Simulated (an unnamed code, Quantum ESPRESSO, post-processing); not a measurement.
# 1T-GeS2, 1 layer in a field-effect set-up, part 4 of 7

Aim: where the induced charge goes and how the bands change when 1T-GeS2, 1 layer is doped by a gate.

Quantum ESPRESSO 7.5; plane-wave DFT, PBE, PseudoDojo norm-conserving pseudopotentials; geometry by the unnamed code with PAW datasets.

So far. Step 3 (Self-consistent run: neutral sheet, no gate): The run needed 13 iterations to bring the estimated error under 1e-07 Ry. Step 6 (Bands along a path: neutral sheet, no gate): Along this path the valence top lies between Γ and M and the conduction bottom at M.

### 7. SCF with pw.x: charge -0.0412 e against a gate

gate = .true. adds a charged plate at zgate that balances tot_charge; a barrier (block_1 to block_2, block_height) keeps the electrons off it, and dipfield leaves the far side free of field. Negative tot_charge adds electrons. The total energies that the log prints beside a gate are not used here.

Contents of g1.in:

```
&control
  prefix = 'g1'
  outdir = './out'
  pseudo_dir = './pseudo'
  calculation = 'scf'
  tprnfor = .true.
  tefield = .true.
  dipfield = .true.
  gate = .true.
/
&system
  ibrav = 0
  nat = 3
  ntyp = 2
  ecutwfc = 70
  ecutrho = 280
  occupations = 'smearing'
  smearing = 'fd'
  degauss = 0.004
  edir = 3
  emaxpos = 0.231812
  eopreg = 0.01
  eamp = 0.0
  zgate = 0.243812
  block = .true.
  block_1 = 0.159739
  block_2 = 0.327885
  block_height = 2.0
  tot_charge = -0.0412
  nbnd = 19
/
&electrons
  conv_thr = 1e-07
  mixing_beta = 0.4
  electron_maxstep = 120
  mixing_mode = 'local-TF'
  startingpot = 'file'
/
ATOMIC_SPECIES
  S   32.0600  S.dojo-sr-pbe-0.4.1-standard.upf
  Ge  72.6300  Ge.dojo-sr-pbe-0.4.1-standard.upf
CELL_PARAMETERS angstrom
  3.44532995904922 -0.00000000000000 0.00000000000000
  -1.72266497952461 2.98374326895623 0.00000000000000
  0.00000000000000 0.00000000000000 23.78885438200000
ATOMIC_POSITIONS crystal
  S   0.666666666667 0.333333333333 0.441298267569
  Ge  0.000000000000 0.000000000000 0.500000017654
  S   0.333333333333 0.666666666667 0.558701714776
K_POINTS automatic
  12 12 1 0 0 0
```

Launch:

```sh
$ cp -r out/g0.save out/g1.save
$ OMP_NUM_THREADS=1 mpirun -n 4 pw.x -nk 4 -in g1.in > g1.out
```

Log:

```text
[banner, memory and clock lines left out]
Program PWSCF v.7.5 starts
[citation notice left out]

[...]
Message from routine setup:
[...]
bravais-lattice index     =            0
     lattice parameter (alat)  =       6.5107  a.u.
     unit-cell volume          =    1650.2981 (a.u.)^3
     number of atoms/cell      =            3
     number of atomic types    =            2
     number of electrons       =        26.04
     number of Kohn-Sham states=           19
     kinetic-energy cutoff     =      70.0000  Ry
     charge density cutoff     =     280.0000  Ry
     scf convergence threshold =      1.0E-07
     mixing beta               =       0.4000
     number of iterations used =            8  local-TF  mixing
     Exchange-correlation= PBE
                           (   1   4   3   4   0   0   0)

[...]
PseudoPot. # 1 for S  read from file:
     ./pseudo/S.dojo-sr-pbe-0.4.1-standard.upf
     Pseudo is Norm-conserving + core correction, Zval =  6.0
     Generated using ONCVPSP code by D. R. Hamann
     Using radial grid of 1146 points,  6 beta functions with:
                l(1) =   0
                l(2) =   0
                l(3) =   1
                l(4) =   1
                l(5) =   2
                l(6) =   2

     PseudoPot. # 2 for Ge read from file:
     ./pseudo/Ge.dojo-sr-pbe-0.4.1-standard.upf
     Pseudo is Norm-conserving + core correction, Zval = 14.0
     Generated using ONCVPSP code by D. R. Hamann
     Using radial grid of 1560 points,  6 beta functions with:
                l(1) =   0
                l(2) =   0
                l(3) =   1
                l(4) =   1
                l(5) =   2
                l(6) =   2

     atomic species   valence    mass     pseudopotential
     S                 6.00    32.06000     S ( 1.00)
     Ge               14.00    72.63000     Ge( 1.00)

      6 Sym. Ops. (no inversion) found

                                    s                        frac. trans.

      isym =  1     identity

 cryst.   s( 1) = (     1          0          0      )
                  (     0          1          0      )
                  (     0          0          1      )

 cart.    s( 1) = (  1.0000000  0.0000000  0.0000000 )
                  (  0.0000000  1.0000000  0.0000000 )
                  (  0.0000000  0.0000000  1.0000000 )

      isym =  2     120 deg rotation - cryst. axis [0,0,1]

 cryst.   s( 2) = (     0          1          0      )
                  (    -1         -1          0      )
                  (     0          0          1      )

 cart.    s( 2) = ( -0.5000000 -0.8660254  0.0000000 )
                  (  0.8660254 -0.5000000  0.0000000 )
                  (  0.0000000  0.0000000  1.0000000 )

      isym =  3     120 deg rotation - cryst. axis [0,0,-1]

 cryst.   s( 3) = (    -1         -1          0      )
                  (     1          0          0      )
                  (     0          0          1      )

 cart.    s( 3) = ( -0.5000000  0.8660254  0.0000000 )
                  ( -0.8660254 -0.5000000  0.0000000 )
                  (  0.0000000  0.0000000  1.0000000 )

      isym =  4     inv. 180 deg rotation - cart. axis [1,0,0]

 cryst.   s( 4) = (    -1          0          0      )
                  (     1          1          0      )
                  (     0          0          1      )

 cart.    s( 4) = ( -1.0000000  0.0000000  0.0000000 )
                  (  0.0000000  1.0000000  0.0000000 )
                  (  0.0000000  0.0000000  1.0000000 )

      isym =  5     inv. 180 deg rotation - cryst. axis [0,1,0]

 cryst.   s( 5) = (     1          1          0      )
                  (     0         -1          0      )
                  (     0          0          1      )

 cart.    s( 5) = (  0.5000000  0.8660254  0.0000000 )
                  (  0.8660254 -0.5000000  0.0000000 )
                  (  0.0000000  0.0000000  1.0000000 )

      isym =  6     inv. 180 deg rotation - cryst. axis [1,1,0]

 cryst.   s( 6) = (     0         -1          0      )
                  (    -1          0          0      )
                  (     0          0          1      )

 cart.    s( 6) = (  0.5000000 -0.8660254  0.0000000 )
                  ( -0.8660254 -0.5000000  0.0000000 )
                  (  0.0000000  0.0000000  1.0000000 )

[...]
number of k points=    19  Fermi-Dirac smearing, width (Ry)=  0.0040
[...]
Dense  grid:   130709 G-vectors     FFT dimensions: (  36,  36, 240)

     Adding charged plate to compensate the charge of the system - add_gatefield
     see PRB 89, 245406 (2014), works only for 2D systems perpendicular to z
                                i.e. 3rd lattice vector is (0,0,c)

        prefactor of the potential in [Ha a.u.]:    -0.007052
               position of the gate within cell:     0.24381
         ion-gate + gate-gate contribution to the total energy:    -3.110552
                         gate-gate contribution:     0.002177

        Adding potential to prevent charge spilling into region of the gate
        Potential is linearly increased and decreased within the first/last eopreg of block_size
        block_size =  0.16815 in units of unit cell length
        block_height =  2.00000 in Ry

     The initial density is read from file :
     ./out/g1.save/charge-density

     starting charge      26.0000, renormalised to      26.0412

     Adding external electric field

     Computed dipole along edir(3) :
        Elec. dipole         -2.1110 Ry au,         -5.3656 Debye
[...]
negative rho (up, down):  5.015E-03 0.000E+00

[...]
Dipole               -0.2627 Ry au,         -0.6677 Debye
[...]
total energy              =    -225.58905777 Ry
     estimated scf accuracy    <       0.00012823 Ry

     iteration #  6     ecut=    70.00 Ry     beta= 0.40
[...]
[...]
------------------
[...]
negative rho (up, down):  3.030E-03 0.000E+00

[...]
Dipole               -0.2594 Ry au,         -0.6594 Debye
[...]
total energy              =    -225.58900473 Ry
     estimated scf accuracy    <       0.00007855 Ry

[...]
iteration #  9     ecut=    70.00 Ry     beta= 0.40
[...]
[...]
------------------
[...]
negative rho (up, down):  8.859E-04 0.000E+00

[...]
Dipole               -0.3014 Ry au,         -0.7660 Debye
[...]
total energy              =    -225.58893293 Ry
     estimated scf accuracy    <       0.00000727 Ry

     iteration # 10     ecut=    70.00 Ry     beta= 0.40
[...]
[...]
------------------
[...]
negative rho (up, down):  2.981E-04 0.000E+00

[...]
Dipole               -0.3066 Ry au,         -0.7793 Debye
[...]
total energy              =    -225.58892753 Ry
     estimated scf accuracy    <       0.00000423 Ry

     iteration # 11     ecut=    70.00 Ry     beta= 0.40
[...]
[...]
------------------
[...]
negative rho (up, down):  1.736E-04 0.000E+00

[...]
Dipole               -0.3072 Ry au,         -0.7809 Debye
[...]
total energy              =    -225.58892633 Ry
     estimated scf accuracy    <       0.00000050 Ry

     iteration # 12     ecut=    70.00 Ry     beta= 0.40
[...]
[...]
------------------
[...]
Dipole               -0.3075 Ry au,         -0.7817 Debye
[...]
End of self-consistent calculation

          k = 0.0000 0.0000 0.0000 ( 16337 PWs)   bands (ev):

   -27.4638 -27.4638 -27.4400 -27.4336 -27.4336 -17.6347 -15.2965  -8.7361
    -4.2047  -3.5399  -3.5399  -3.1943  -3.1943  -0.7888   1.0179   1.8830
     1.8830   3.0383   3.5573

     occupation numbers
     1.0000   1.0000   1.0000   1.0000   1.0000   1.0000   1.0000   1.0000
     1.0000   1.0000   1.0000   1.0000   1.0000   0.0000   0.0000   0.0000
     0.0000   0.0000   0.0000

          k = 0.0000 0.0962 0.0000 ( 16329 PWs)   bands (ev):

   -27.4647 -27.4620 -27.4390 -27.4348 -27.4337 -17.5411 -15.2317  -8.7378
    -4.3884  -4.1470  -3.8906  -3.5306  -3.0436  -0.4121   1.4077   1.9329
     2.0749   3.1842   3.6812

     occupation numbers
     1.0000   1.0000   1.0000   1.0000   1.0000   1.0000   1.0000   1.0000
     1.0000   1.0000   1.0000   1.0000   1.0000   0.0000   0.0000   0.0000
     0.0000   0.0000   0.0000

[...]
the Fermi energy is    -2.2217 ev

!    total energy              =    -225.58892567 Ry
     estimated scf accuracy    <       0.00000010 Ry
     smearing contrib. (-TS)   =      -0.00021935 Ry
     internal energy E=F+TS    =    -225.58870632 Ry

     The total energy is F=E-TS. E is the sum of the following terms:
     one-electron contribution =   -1316.35505302 Ry
     hartree contribution      =     664.48954984 Ry
     xc contribution           =     -56.37884506 Ry
     ewald contribution        =     485.76547383 Ry
     electric field correction =       0.00072014 Ry
     gate field correction     =      -3.11055203 Ry

     convergence has been achieved in  12 iterations

     Forces acting on atoms (cartesian axes, Ry/au):

     atom    1 type  1   force =     0.00000000   -0.00000000   -0.00202654
     atom    2 type  2   force =     0.00000000    0.00000000    0.00418302
     atom    3 type  1   force =     0.00000000   -0.00000000   -0.00215648
     The non-local contrib.  to forces
     atom    1 type  1   force =     0.00000000   -0.00000000    0.20393385
     atom    2 type  2   force =     0.00000000    0.00000000   -0.01449617
     atom    3 type  1   force =     0.00000000   -0.00000000   -0.21931847
     The ionic contribution  to forces
     atom    1 type  1   force =    -0.00000000    0.00000000  -30.92271335
     atom    2 type  2   force =     0.00000000    0.00000000    0.00000575
     atom    3 type  1   force =     0.00000000   -0.00000000   30.92270760
     The local contribution  to forces
     atom    1 type  1   force =    -0.00000000    0.00000000   30.64421047
     atom    2 type  2   force =     0.00000000    0.00000000   -0.14148683
     atom    3 type  1   force =     0.00000000   -0.00000000  -30.77112351
     The core correction contribution to forces
     atom    1 type  1   force =     0.00000000   -0.00000000   -0.00647409
     atom    2 type  2   force =     0.00000000    0.00000000   -0.00071490
     atom    3 type  1   force =    -0.00000000    0.00000000    0.00705539
     The Hubbard contrib.    to forces
     atom    1 type  1   force =     0.00000000    0.00000000    0.00000000
     atom    2 type  2   force =     0.00000000    0.00000000    0.00000000
     atom    3 type  1   force =     0.00000000    0.00000000    0.00000000
     The SCF correction term to forces
     atom    1 type  1   force =     0.00000000   -0.00000000    0.00044265
     atom    2 type  2   force =     0.00000000    0.00000000   -0.00024783
     atom    3 type  1   force =    -0.00000000   -0.00000000   -0.00018227

     Gate contribution to forces:
     atom    1 type  1   force =    -0.00000000   -0.00000000    0.05119687
     atom    2 type  2   force =    -0.00000000   -0.00000000    0.09627869
     atom    3 type  1   force =    -0.00000000   -0.00000000    0.03132773

     Total force =     0.005124     Total SCF correction =     0.000539
     SCF correction compared to forces is large: reduce conv_thr to get better values

[...]
```

This step gave:

* Fermi energy: -2.222 eV

The run needed 12 iterations to bring the estimated error under 1e-07 Ry.

### 8. Valence density

Contents of g1.rho.in:

```
&inputpp
  prefix = 'g1'
  outdir = './out'
  filplot = 'g1.rho.dat'
  plot_num = 0
/
```

Launch:

```sh
$ OMP_NUM_THREADS=1 mpirun -n 4 pp.x -in g1.rho.in > g1.rho.out
```

This step gave:

```
electrons by integration : 26.04 e
```

The density integrates to 26.041 electrons, as the 26.04 of the input ask.

### 9. Electrostatic potential

The potential should show the barrier, the kink at the plate, the step of the dipole correction and a flat far side.

Contents of g1.pot.in:

```
&inputpp
  prefix = 'g1'
  outdir = './out'
  filplot = 'g1.pot.dat'
  plot_num = 11
/
```

Launch:

```sh
$ OMP_NUM_THREADS=1 mpirun -n 4 pp.x -in g1.pot.in > g1.pot.out
```

Log:

```text
[banner, memory and clock lines left out]
Program POST-PROC v.7.5 starts
[citation notice left out]

[...]
./out/g1.save/

[...]
Calling punch_plot, plot_num =  11

     Adding external electric field

     Computed dipole along edir(3) :
        Dipole               -0.3075 Ry au,         -0.7817 Debye
        Dipole field         -0.0023 Ry au,

        Potential amp.        0.2084 Ry
        Total length         44.5049 bohr

     Writing data to file  g1.pot.dat
     Message from routine chdens:
     namelist plot not found or invalid, exiting
```

Electrostatic potential energy of an electron, with the sawtooth; zero at the Fermi level. Table of potential energy, planar mean by z:

```
z (Å)  potential energy, planar mean (eV)
    0                                5.71
    1                                5.71
    2                                5.71
    3                                5.71
    4                                27.5
    5                                32.9
    6                                30.2
    7                                30.9
    8                                4.43
    9                                4.76
   10                               -3.05
   11                               -6.49
   12                               -8.84
   13                               -9.26
   14                               0.915
   15                                5.49
   16                                5.70
   17                                5.71
   18                                5.71
   19                                5.71
   20                                5.71
   21                                5.71
   22                                5.71
   23                                5.71
```

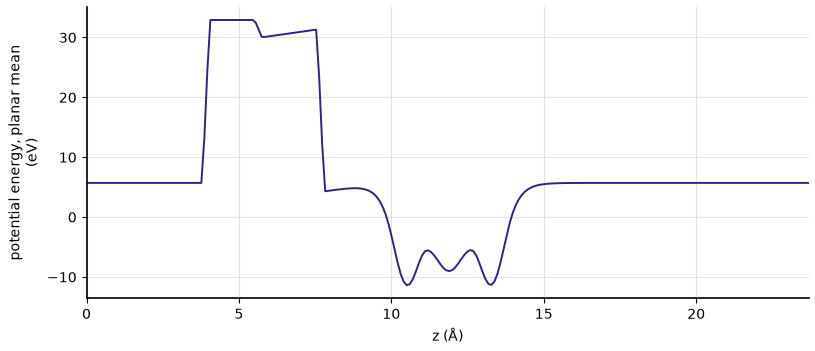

Potential energy, planar mean against z.

### 10. Induced charge

The planar mean oscillates, so the rows of the table below give means over windows of 2.5 Å about each position, cut where the curve ends. Its maxima inside the range that stand out by 2 % of the span (Å: e/Å³): 9.6: 0.00296, 12.4: 4.3e-4, 13.5: 1.7e-4. Its minima: 7.6: -1.6e-4, 11.4: -4.2e-4, 13.0: -3.0e-5, 14.3: -7.2e-5.

Table of planar mean by z; means over each step:

| z (Å) | planar mean (e/Å³) |
| --- | --- |
| 2.5 | 0 |
| 5.0 | -6.0e-7 |
| 7.5 | 4.8e-5 |
| 10.0 | 0.00154 |
| 12.5 | 4.6e-5 |
| 15.0 | -2.7e-5 |
| 17.5 | -2.2e-7 |

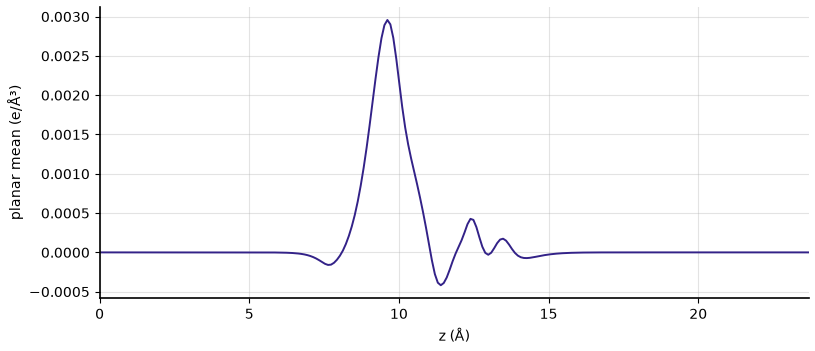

Planar mean against z.

Table of running integral, electrons below z by z:

```csv
z (Å),"running integral, electrons below z (e/Å²)"
5,-4.2e-8
6,-8.2e-7
7,-1.6e-5
8,-1.2e-4
9,5.0e-4
10,0.00303
11,0.00400
12,0.00379
13,0.00400
14,0.00407
15,0.00402
16,0.00401
17,0.00401
18,0.00401
19,0.00401
20,0.00401
21,0.00401
22,0.00401
23,0.00401
```

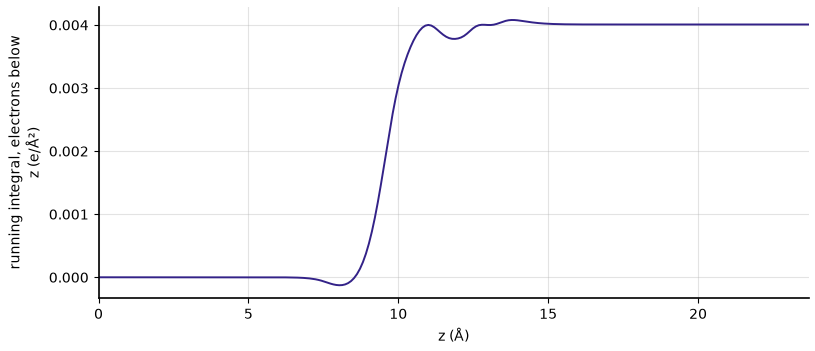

Running integral, electrons below z against z.

[end of part 4 of 7]

[Logs are printed without paths, hosts, clocks, repeated set-up lines and the standing remarks that a program may print on its own settings, such as how far it seeks lower states.]

[Hosts, paths, dates, database ids (printed as entryN), source tags and the programs' standing remarks are cut or masked in the printed files.]

[Maps of the electrostatic potential energy from the unnamed code leave out the sawtooth potential of an applied field or a dipole correction, so their vacuum need not be flat; planar profiles and work functions include it.]
